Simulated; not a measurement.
# Bands of 1T-SrCl₂ bilayer along high-symmetry lines in an electric field

1T-SrCl₂ bilayer, with a = 4.600 Å in the plane. Computed with PBE (a plane-wave cutoff of 420 eV and 12 × 12 × 1 k-points). The field stands at right angles to the layer. Each panel has its zero at its own valence-band top.

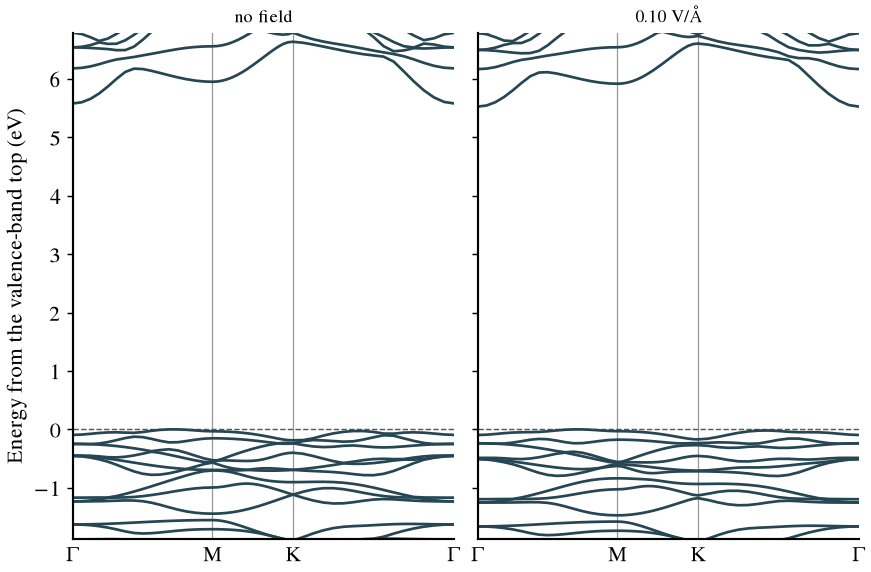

```
   field  gap on the path (eV)  smallest vertical gap (eV)                                     valence top  conduction bottom
no field                  5.58                        5.68  between M and Γ (about 25 % of the way from M)                  Γ
0.10 V/Å                  5.53                        5.62  between M and Γ (about 31 % of the way from M)                  Γ
```

The gap on this path is largest with no field, 5.58 eV, and smallest with 0.10 V/Å, 5.53 eV. PBE as a rule gives too small a gap, so the measured one is probably larger.

What the underlying runs cost (PBE-D3(BJ), SrCl2, 6 atoms, k-mesh 12×12×1, cutoff 420 eV), all on 4 threads of Intel Xeon Platinum 8488C (Sapphire Rapids), shared host:

| run | wall time |
| --- | --- |
| SCF, bands and DOS | 22 s |
| SCF and bands | 13 s |
